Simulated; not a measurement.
**Run report: Ge2H5SCl3, molecular dynamics (part 1 of 5)**

The run: molecular dynamics of Ge2H5SCl3. Method and program: RKS PBE/def2-SVP.

It belongs to a series of runs on one base structure; here: dynamics from the highest image of the converged band. Figures and captions count atoms from 1; the log counts them from 0 in places.

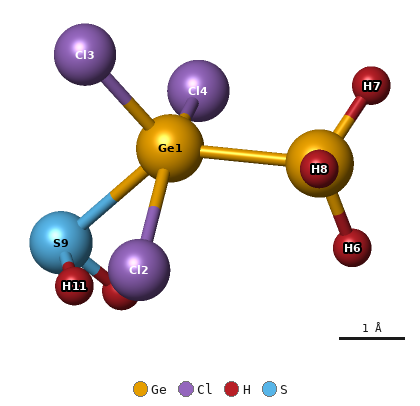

*The starting structure (ball-and-stick view, seen at a tilt; atoms are numbered from 1 in the order of the input). Sticks mark near contacts.*

The input:
```yaml
crystal:
  periodic: [false, false, false]
  atoms:
    - { symbol: Ge, position_ang: [-0.632405, -0.102326, -0.150061] }
    - { symbol: Cl, position_ang: [-0.199, -1.447867, 2.010929] }
    - { symbol: Cl, position_ang: [1.288736, 0.913885, -0.175099] }
    - { symbol: Cl, position_ang: [-1.863155, 1.080037, -1.63332] }
    - { symbol: Ge, position_ang: [-0.906479, -2.311103, -1.195363] }
    - { symbol: H, position_ang: [-2.279042, -2.829402, -0.703191] }
    - { symbol: H, position_ang: [-0.911249, -2.119759, -2.73277] }
    - { symbol: H, position_ang: [0.249337, -3.213636, -0.710414] }
    - { symbol: S, position_ang: [-1.786722, 1.205237, 1.672905] }
    - { symbol: H, position_ang: [-2.992086, 0.595599, 1.481235] }
    - { symbol: H, position_ang: [-1.224935, 0.066936, 2.393049] }
basis:
  gaussian: { orbitals: def2-SVP }
hamiltonian:
  xc: pbe
md:
  timestep: 0.5
  n_steps: 200
  ensemble: nve
  temperature: 300.0
  initial_velocities: maxwell_boltzmann
  seed: 5153
```

Launch command:
```bash
dft run input.yaml --threads 4 --pin off --max-ram 5120MiB --backend cpu --events-out ev --progress --plain --runs-dir out
```

What the program printed:
```
Engine: dft, aarch64-unknown-linux-gnu
Functional definition: PBE
  parameter kappa = 0.804
  parameter beta = 0.06672455060314922
  exchange = pbe_x(kappa = kappa, mu = beta*pi^2/3)
  correlation = pbe_c(beta = beta)
1782 factors; their error is unknown
mean field evaluation 1: about -161455.1749 eV, gradient 3.5e1 eV
mean field evaluation 2: about -161449.2883 eV, gradient 6.1e1 eV
mean field evaluation 4: about -161457.3746 eV, gradient 2.8e0 eV
mean field evaluation 8: about -161457.3930 eV, gradient 4.4e-1 eV
mean field evaluation 16: about -161457.2733 eV, gradient 1.7e-4 eV
mean field -161457.27327227 eV, -5933.4453530853 hartree, gradient 1.5e-5 eV, S^2 0.000000; 0 other end points of the search recorded, 0 dependent functions left out
the calculation of the forces begins
reference -161457.27331092 eV, -5933.4453545059 hartree; 68, 68 occupied and 93, 93 virtual orbitals, 1782 factors
md step     0: t =     0.00 fs  T =   300.0 K  F+E_penalty+E_count = -161457.27327227 eV  E_kin = 0.349002 eV  conserved = -161456.92427027 eV  (29 SCF iters)
these checks for a lower state are left out or cut short: starts, cluster_reference, orbital_swaps, neighbouring_geometries, increment
1782 factors; their error is unknown
mean field -161457.27214016 eV, -5933.4453114813 hartree, gradient 3.1e-5 eV, S^2 0.000000; 0 other end points of the search recorded, 0 dependent functions left out
the calculation of the forces begins
reference -161457.27217881 eV, -5933.4453129016 hartree; 68, 68 occupied and 93, 93 virtual orbitals, 1782 factors
md step     1: t =     0.50 fs  T =   299.0 K  F+E_penalty+E_count = -161457.27214016 eV  E_kin = 0.347879 eV  conserved = -161456.92426155 eV  (26 SCF iters)
[... from here on the SCF iterations and repeated set-up lines of each step are left out, up to the last step ...]
md step     2: t =     1.00 fs  T =   296.5 K  F+E_penalty+E_count = -161457.26923248 eV  E_kin = 0.344983 eV  conserved = -161456.92424899 eV  (26 SCF iters)
md step     3: t =     1.50 fs  T =   292.7 K  F+E_penalty+E_count = -161457.26472674 eV  E_kin = 0.340492 eV  conserved = -161456.92423490 eV  (26 SCF iters)
md step     4: t =     2.00 fs  T =   287.6 K  F+E_penalty+E_count = -161457.25882961 eV  E_kin = 0.334608 eV  conserved = -161456.92422134 eV  (26 SCF iters)
md step     5: t =     2.50 fs  T =   281.6 K  F+E_penalty+E_count = -161457.25174826 eV  E_kin = 0.327539 eV  conserved = -161456.92420946 eV  (27 SCF iters)
md step     6: t =     3.00 fs  T =   274.6 K  F+E_penalty+E_count = -161457.24366905 eV  E_kin = 0.319469 eV  conserved = -161456.92420027 eV  (26 SCF iters)
md step     7: t =     3.50 fs  T =   266.9 K  F+E_penalty+E_count = -161457.23474439 eV  E_kin = 0.310550 eV  conserved = -161456.92419407 eV  (28 SCF iters)
md step     8: t =     4.00 fs  T =   258.7 K  F+E_penalty+E_count = -161457.22509028 eV  E_kin = 0.300901 eV  conserved = -161456.92418941 eV  (28 SCF iters)
md step     9: t =     4.50 fs  T =   249.8 K  F+E_penalty+E_count = -161457.21479745 eV  E_kin = 0.290612 eV  conserved = -161456.92418566 eV  (28 SCF iters)
md step    10: t =     5.00 fs  T =   240.5 K  F+E_penalty+E_count = -161457.20394497 eV  E_kin = 0.279763 eV  conserved = -161456.92418171 eV  (28 SCF iters)
md step    11: t =     5.50 fs  T =   230.8 K  F+E_penalty+E_count = -161457.19261715 eV  E_kin = 0.268441 eV  conserved = -161456.92417627 eV  (27 SCF iters)
md step    12: t =     6.00 fs  T =   220.7 K  F+E_penalty+E_count = -161457.18091822 eV  E_kin = 0.256749 eV  conserved = -161456.92416898 eV  (27 SCF iters)
md step    13: t =     6.50 fs  T =   210.4 K  F+E_penalty+E_count = -161457.16897959 eV  E_kin = 0.244820 eV  conserved = -161456.92415978 eV  (28 SCF iters)
md step    14: t =     7.00 fs  T =   200.1 K  F+E_penalty+E_count = -161457.15696071 eV  E_kin = 0.232812 eV  conserved = -161456.92414904 eV  (28 SCF iters)
md step    15: t =     7.50 fs  T =   189.9 K  F+E_penalty+E_count = -161457.14504368 eV  E_kin = 0.220906 eV  conserved = -161456.92413763 eV  (26 SCF iters)
md step    16: t =     8.00 fs  T =   179.9 K  F+E_penalty+E_count = -161457.13342205 eV  E_kin = 0.209296 eV  conserved = -161456.92412577 eV  (26 SCF iters)
md step    17: t =     8.50 fs  T =   170.4 K  F+E_penalty+E_count = -161457.12228986 eV  E_kin = 0.198175 eV  conserved = -161456.92411457 eV  (26 SCF iters)
md step    18: t =     9.00 fs  T =   161.4 K  F+E_penalty+E_count = -161457.11182780 eV  E_kin = 0.187723 eV  conserved = -161456.92410476 eV  (27 SCF iters)
md step    19: t =     9.50 fs  T =   153.1 K  F+E_penalty+E_count = -161457.10219232 eV  E_kin = 0.178095 eV  conserved = -161456.92409686 eV  (27 SCF iters)
md step    20: t =    10.00 fs  T =   145.6 K  F+E_penalty+E_count = -161457.09350757 eV  E_kin = 0.169416 eV  conserved = -161456.92409118 eV  (26 SCF iters)
md step    21: t =    10.50 fs  T =   139.1 K  F+E_penalty+E_count = -161457.08586077 eV  E_kin = 0.161773 eV  conserved = -161456.92408779 eV  (29 SCF iters)
md step    22: t =    11.00 fs  T =   133.4 K  F+E_penalty+E_count = -161457.07930129 eV  E_kin = 0.155215 eV  conserved = -161456.92408662 eV  (26 SCF iters)
md step    23: t =    11.50 fs  T =   128.7 K  F+E_penalty+E_count = -161457.07384254 eV  E_kin = 0.149756 eV  conserved = -161456.92408692 eV  (27 SCF iters)
md step    24: t =    12.00 fs  T =   125.0 K  F+E_penalty+E_count = -161457.06946892 eV  E_kin = 0.145380 eV  conserved = -161456.92408917 eV  (26 SCF iters)
md step    25: t =    12.50 fs  T =   122.1 K  F+E_penalty+E_count = -161457.06614019 eV  E_kin = 0.142048 eV  conserved = -161456.92409218 eV  (28 SCF iters)
md step    26: t =    13.00 fs  T =   120.1 K  F+E_penalty+E_count = -161457.06380278 eV  E_kin = 0.139707 eV  conserved = -161456.92409589 eV  (28 SCF iters)
md step    27: t =    13.50 fs  T =   118.9 K  F+E_penalty+E_count = -161457.06239699 eV  E_kin = 0.138298 eV  conserved = -161456.92409941 eV  (28 SCF iters)
md step    28: t =    14.00 fs  T =   118.4 K  F+E_penalty+E_count = -161457.06186716 eV  E_kin = 0.137765 eV  conserved = -161456.92410234 eV  (28 SCF iters)
md step    29: t =    14.50 fs  T =   118.7 K  F+E_penalty+E_count = -161457.06216868 eV  E_kin = 0.138064 eV  conserved = -161456.92410430 eV  (28 SCF iters)
md step    30: t =    15.00 fs  T =   119.6 K  F+E_penalty+E_count = -161457.06327316 eV  E_kin = 0.139168 eV  conserved = -161456.92410527 eV  (28 SCF iters)
md step    31: t =    15.50 fs  T =   121.3 K  F+E_penalty+E_count = -161457.06516921 eV  E_kin = 0.141064 eV  conserved = -161456.92410546 eV  (28 SCF iters)
md step    32: t =    16.00 fs  T =   123.6 K  F+E_penalty+E_count = -161457.06785824 eV  E_kin = 0.143753 eV  conserved = -161456.92410546 eV  (28 SCF iters)
md step    33: t =    16.50 fs  T =   126.6 K  F+E_penalty+E_count = -161457.07134470 eV  E_kin = 0.147239 eV  conserved = -161456.92410613 eV  (28 SCF iters)
md step    34: t =    17.00 fs  T =   130.2 K  F+E_penalty+E_count = -161457.07562215 eV  E_kin = 0.151514 eV  conserved = -161456.92410853 eV  (28 SCF iters)
md step    35: t =    17.50 fs  T =   134.6 K  F+E_penalty+E_count = -161457.08065729 eV  E_kin = 0.156544 eV  conserved = -161456.92411347 eV  (28 SCF iters)
md step    36: t =    18.00 fs  T =   139.5 K  F+E_penalty+E_count = -161457.08637609 eV  E_kin = 0.162255 eV  conserved = -161456.92412116 eV  (28 SCF iters)
md step    37: t =    18.50 fs  T =   144.9 K  F+E_penalty+E_count = -161457.09265701 eV  E_kin = 0.168525 eV  conserved = -161456.92413239 eV  (28 SCF iters)
md step    38: t =    19.00 fs  T =   150.6 K  F+E_penalty+E_count = -161457.09932884 eV  E_kin = 0.175183 eV  conserved = -161456.92414615 eV  (28 SCF iters)
md step    39: t =    19.50 fs  T =   156.5 K  F+E_penalty+E_count = -161457.10618175 eV  E_kin = 0.182020 eV  conserved = -161456.92416145 eV  (28 SCF iters)
md step    40: t =    20.00 fs  T =   162.3 K  F+E_penalty+E_count = -161457.11298265 eV  E_kin = 0.188806 eV  conserved = -161456.92417657 eV  (28 SCF iters)
md step    41: t =    20.50 fs  T =   167.9 K  F+E_penalty+E_count = -161457.11949723 eV  E_kin = 0.195306 eV  conserved = -161456.92419089 eV  (28 SCF iters)
md step    42: t =    21.00 fs  T =   173.0 K  F+E_penalty+E_count = -161457.12550807 eV  E_kin = 0.201305 eV  conserved = -161456.92420292 eV  (28 SCF iters)
md step    43: t =    21.50 fs  T =   177.6 K  F+E_penalty+E_count = -161457.13083314 eV  E_kin = 0.206621 eV  conserved = -161456.92421210 eV  (27 SCF iters)
md step    44: t =    22.00 fs  T =   181.5 K  F+E_penalty+E_count = -161457.13533613 eV  E_kin = 0.211118 eV  conserved = -161456.92421811 eV  (27 SCF iters)
md step    45: t =    22.50 fs  T =   184.6 K  F+E_penalty+E_count = -161457.13893142 eV  E_kin = 0.214710 eV  conserved = -161456.92422104 eV  (28 SCF iters)
md step    46: t =    23.00 fs  T =   186.8 K  F+E_penalty+E_count = -161457.14158305 eV  E_kin = 0.217362 eV  conserved = -161456.92422092 eV  (28 SCF iters)
md step    47: t =    23.50 fs  T =   188.3 K  F+E_penalty+E_count = -161457.14330053 eV  E_kin = 0.219082 eV  conserved = -161456.92421817 eV  (28 SCF iters)
md step    48: t =    24.00 fs  T =   189.0 K  F+E_penalty+E_count = -161457.14413212 eV  E_kin = 0.219918 eV  conserved = -161456.92421374 eV  (28 SCF iters)
md step    49: t =    24.50 fs  T =   189.1 K  F+E_penalty+E_count = -161457.14415569 eV  E_kin = 0.219948 eV  conserved = -161456.92420795 eV  (28 SCF iters)
md step    50: t =    25.00 fs  T =   188.5 K  F+E_penalty+E_count = -161457.14347082 eV  E_kin = 0.219270 eV  conserved = -161456.92420088 eV  (28 SCF iters)
md step    51: t =    25.50 fs  T =   187.4 K  F+E_penalty+E_count = -161457.14219115 eV  E_kin = 0.217998 eV  conserved = -161456.92419328 eV  (27 SCF iters)
md step    52: t =    26.00 fs  T =   185.9 K  F+E_penalty+E_count = -161457.14043502 eV  E_kin = 0.216249 eV  conserved = -161456.92418598 eV  (27 SCF iters)
md step    53: t =    26.50 fs  T =   184.1 K  F+E_penalty+E_count = -161457.13831584 eV  E_kin = 0.214136 eV  conserved = -161456.92417953 eV  (27 SCF iters)
md step    54: t =    27.00 fs  T =   182.0 K  F+E_penalty+E_count = -161457.13593325 eV  E_kin = 0.211759 eV  conserved = -161456.92417468 eV  (28 SCF iters)
md step    55: t =    27.50 fs  T =   179.8 K  F+E_penalty+E_count = -161457.13336338 eV  E_kin = 0.209192 eV  conserved = -161456.92417129 eV  (28 SCF iters)
md step    56: t =    28.00 fs  T =   177.5 K  F+E_penalty+E_count = -161457.13065361 eV  E_kin = 0.206484 eV  conserved = -161456.92416977 eV  (27 SCF iters)
md step    57: t =    28.50 fs  T =   175.1 K  F+E_penalty+E_count = -161457.12781871 eV  E_kin = 0.203649 eV  conserved = -161456.92417015 eV  (27 SCF iters)
md step    58: t =    29.00 fs  T =   172.5 K  F+E_penalty+E_count = -161457.12484236 eV  E_kin = 0.200671 eV  conserved = -161456.92417122 eV  (27 SCF iters)
md step    59: t =    29.50 fs  T =   169.8 K  F+E_penalty+E_count = -161457.12168878 eV  E_kin = 0.197516 eV  conserved = -161456.92417324 eV  (27 SCF iters)
md step    60: t =    30.00 fs  T =   166.9 K  F+E_penalty+E_count = -161457.11831450 eV  E_kin = 0.194140 eV  conserved = -161456.92417441 eV  (27 SCF iters)
md step    61: t =    30.50 fs  T =   163.8 K  F+E_penalty+E_count = -161457.11469078 eV  E_kin = 0.190518 eV  conserved = -161456.92417318 eV  (27 SCF iters)
md step    62: t =    31.00 fs  T =   160.4 K  F+E_penalty+E_count = -161457.11082533 eV  E_kin = 0.186657 eV  conserved = -161456.92416875 eV  (27 SCF iters)
md step    63: t =    31.50 fs  T =   157.0 K  F+E_penalty+E_count = -161457.10677965 eV  E_kin = 0.182619 eV  conserved = -161456.92416057 eV  (28 SCF iters)
md step    64: t =    32.00 fs  T =   153.5 K  F+E_penalty+E_count = -161457.10267853 eV  E_kin = 0.178530 eV  conserved = -161456.92414842 eV  (27 SCF iters)
md step    65: t =    32.50 fs  T =   150.1 K  F+E_penalty+E_count = -161457.09870866 eV  E_kin = 0.174575 eV  conserved = -161456.92413344 eV  (27 SCF iters)
md step    66: t =    33.00 fs  T =   147.0 K  F+E_penalty+E_count = -161457.09510226 eV  E_kin = 0.170985 eV  conserved = -161456.92411742 eV  (26 SCF iters)
md step    67: t =    33.50 fs  T =   144.4 K  F+E_penalty+E_count = -161457.09211057 eV  E_kin = 0.168008 eV  conserved = -161456.92410280 eV  (27 SCF iters)
md step    68: t =    34.00 fs  T =   142.6 K  F+E_penalty+E_count = -161457.08996900 eV  E_kin = 0.165878 eV  conserved = -161456.92409085 eV  (26 SCF iters)
md step    69: t =    34.50 fs  T =   141.6 K  F+E_penalty+E_count = -161457.08886653 eV  E_kin = 0.164783 eV  conserved = -161456.92408355 eV  (26 SCF iters)
md step    70: t =    35.00 fs  T =   141.7 K  F+E_penalty+E_count = -161457.08891832 eV  E_kin = 0.164836 eV  conserved = -161456.92408214 eV  (26 SCF iters)
md step    71: t =    35.50 fs  T =   142.7 K  F+E_penalty+E_count = -161457.09015070 eV  E_kin = 0.166064 eV  conserved = -161456.92408636 eV  (27 SCF iters)
md step    72: t =    36.00 fs  T =   144.8 K  F+E_penalty+E_count = -161457.09250136 eV  E_kin = 0.168406 eV  conserved = -161456.92409545 eV  (26 SCF iters)
md step    73: t =    36.50 fs  T =   147.6 K  F+E_penalty+E_count = -161457.09583091 eV  E_kin = 0.171723 eV  conserved = -161456.92410800 eV  (27 SCF iters)
md step    74: t =    37.00 fs  T =   151.1 K  F+E_penalty+E_count = -161457.09994393 eV  E_kin = 0.175822 eV  conserved = -161456.92412240 eV  (27 SCF iters)
md step    75: t =    37.50 fs  T =   155.1 K  F+E_penalty+E_count = -161457.10461436 eV  E_kin = 0.180477 eV  conserved = -161456.92413703 eV  (27 SCF iters)
md step    76: t =    38.00 fs  T =   159.4 K  F+E_penalty+E_count = -161457.10961074 eV  E_kin = 0.185460 eV  conserved = -161456.92415049 eV  (27 SCF iters)
md step    77: t =    38.50 fs  T =   163.8 K  F+E_penalty+E_count = -161457.11471856 eV  E_kin = 0.190556 eV  conserved = -161456.92416211 eV  (27 SCF iters)
md step    78: t =    39.00 fs  T =   168.1 K  F+E_penalty+E_count = -161457.11975553 eV  E_kin = 0.195585 eV  conserved = -161456.92417090 eV  (27 SCF iters)
md step    79: t =    39.50 fs  T =   172.3 K  F+E_penalty+E_count = -161457.12458320 eV  E_kin = 0.200407 eV  conserved = -161456.92417643 eV  (27 SCF iters)
md step    80: t =    40.00 fs  T =   176.2 K  F+E_penalty+E_count = -161457.12911186 eV  E_kin = 0.204933 eV  conserved = -161456.92417869 eV  (27 SCF iters)
md step    81: t =    40.50 fs  T =   179.8 K  F+E_penalty+E_count = -161457.13330106 eV  E_kin = 0.209122 eV  conserved = -161456.92417888 eV  (27 SCF iters)
md step    82: t =    41.00 fs  T =   183.1 K  F+E_penalty+E_count = -161457.13715135 eV  E_kin = 0.212975 eV  conserved = -161456.92417673 eV  (27 SCF iters)
md step    83: t =    41.50 fs  T =   186.1 K  F+E_penalty+E_count = -161457.14069612 eV  E_kin = 0.216523 eV  conserved = -161456.92417360 eV  (27 SCF iters)
md step    84: t =    42.00 fs  T =   188.9 K  F+E_penalty+E_count = -161457.14398309 eV  E_kin = 0.219812 eV  conserved = -161456.92417093 eV  (28 SCF iters)
md step    85: t =    42.50 fs  T =   191.6 K  F+E_penalty+E_count = -161457.14705235 eV  E_kin = 0.222882 eV  conserved = -161456.92417023 eV  (27 SCF iters)
md step    86: t =    43.00 fs  T =   194.0 K  F+E_penalty+E_count = -161457.14991236 eV  E_kin = 0.225739 eV  conserved = -161456.92417292 eV  (27 SCF iters)
md step    87: t =    43.50 fs  T =   196.3 K  F+E_penalty+E_count = -161457.15251819 eV  E_kin = 0.228339 eV  conserved = -161456.92417949 eV  (27 SCF iters)
md step    88: t =    44.00 fs  T =   198.2 K  F+E_penalty+E_count = -161457.15476061 eV  E_kin = 0.230570 eV  conserved = -161456.92419066 eV  (27 SCF iters)
md step    89: t =    44.50 fs  T =   199.7 K  F+E_penalty+E_count = -161457.15646550 eV  E_kin = 0.232261 eV  conserved = -161456.92420447 eV  (27 SCF iters)
md step    90: t =    45.00 fs  T =   200.5 K  F+E_penalty+E_count = -161457.15741580 eV  E_kin = 0.233197 eV  conserved = -161456.92421904 eV  (27 SCF iters)
md step    91: t =    45.50 fs  T =   200.4 K  F+E_penalty+E_count = -161457.15738521 eV  E_kin = 0.233154 eV  conserved = -161456.92423171 eV  (27 SCF iters)
md step    92: t =    46.00 fs  T =   199.4 K  F+E_penalty+E_count = -161457.15618226 eV  E_kin = 0.231943 eV  conserved = -161456.92423939 eV  (27 SCF iters)
md step    93: t =    46.50 fs  T =   197.2 K  F+E_penalty+E_count = -161457.15369540 eV  E_kin = 0.229456 eV  conserved = -161456.92423983 eV  (27 SCF iters)
md step    94: t =    47.00 fs  T =   194.0 K  F+E_penalty+E_count = -161457.14992711 eV  E_kin = 0.225695 eV  conserved = -161456.92423174 eV  (27 SCF iters)
md step    95: t =    47.50 fs  T =   189.8 K  F+E_penalty+E_count = -161457.14501101 eV  E_kin = 0.220795 eV  conserved = -161456.92421616 eV  (27 SCF iters)
md step    96: t =    48.00 fs  T =   184.8 K  F+E_penalty+E_count = -161457.13920280 eV  E_kin = 0.215008 eV  conserved = -161456.92419431 eV  (27 SCF iters)
md step    97: t =    48.50 fs  T =   179.4 K  F+E_penalty+E_count = -161457.13285293 eV  E_kin = 0.208683 eV  conserved = -161456.92416949 eV  (27 SCF iters)
md step    98: t =    49.00 fs  T =   173.8 K  F+E_penalty+E_count = -161457.12635844 eV  E_kin = 0.202213 eV  conserved = -161456.92414566 eV  (27 SCF iters)
md step    99: t =    49.50 fs  T =   168.5 K  F+E_penalty+E_count = -161457.12010533 eV  E_kin = 0.195980 eV  conserved = -161456.92412531 eV  (27 SCF iters)
md step   100: t =    50.00 fs  T =   163.6 K  F+E_penalty+E_count = -161457.11441697 eV  E_kin = 0.190305 eV  conserved = -161456.92411163 eV  (27 SCF iters)
md step   101: t =    50.50 fs  T =   159.4 K  F+E_penalty+E_count = -161457.10950995 eV  E_kin = 0.185404 eV  conserved = -161456.92410614 eV  (27 SCF iters)
md step   102: t =    51.00 fs  T =   155.9 K  F+E_penalty+E_count = -161457.10547163 eV  E_kin = 0.181363 eV  conserved = -161456.92410856 eV  (27 SCF iters)
md step   103: t =    51.50 fs  T =   153.1 K  F+E_penalty+E_count = -161457.10226220 eV  E_kin = 0.178145 eV  conserved = -161456.92411745 eV  (26 SCF iters)
md step   104: t =    52.00 fs  T =   151.0 K  F+E_penalty+E_count = -161457.09973878 eV  E_kin = 0.175608 eV  conserved = -161456.92413030 eV  (26 SCF iters)
md step   105: t =    52.50 fs  T =   149.2 K  F+E_penalty+E_count = -161457.09769710 eV  E_kin = 0.173554 eV  conserved = -161456.92414332 eV  (28 SCF iters)
md step   106: t =    53.00 fs  T =   147.7 K  F+E_penalty+E_count = -161457.09592564 eV  E_kin = 0.171772 eV  conserved = -161456.92415372 eV  (27 SCF iters)
md step   107: t =    53.50 fs  T =   146.2 K  F+E_penalty+E_count = -161457.09425675 eV  E_kin = 0.170098 eV  conserved = -161456.92415855 eV  (27 SCF iters)
md step   108: t =    54.00 fs  T =   144.8 K  F+E_penalty+E_count = -161457.09261123 eV  E_kin = 0.168455 eV  conserved = -161456.92415612 eV  (27 SCF iters)
md step   109: t =    54.50 fs  T =   143.4 K  F+E_penalty+E_count = -161457.09102451 eV  E_kin = 0.166878 eV  conserved = -161456.92414630 eV  (27 SCF iters)
md step   110: t =    55.00 fs  T =   142.3 K  F+E_penalty+E_count = -161457.08964965 eV  E_kin = 0.165519 eV  conserved = -161456.92413038 eV  (27 SCF iters)
md step   111: t =    55.50 fs  T =   141.5 K  F+E_penalty+E_count = -161457.08873593 eV  E_kin = 0.164625 eV  conserved = -161456.92411109 eV  (27 SCF iters)
md step   112: t =    56.00 fs  T =   141.4 K  F+E_penalty+E_count = -161457.08858571 eV  E_kin = 0.164494 eV  conserved = -161456.92409208 eV  (27 SCF iters)
```

Cost: the PBE/def2-SVP dynamics run behind this (11 atoms in its input) needed 8.1 min on 4 threads of Arm Neoverse V2, with a peak memory of 0.29 GiB. The host was shared, so the time is rough. The program was a development build.
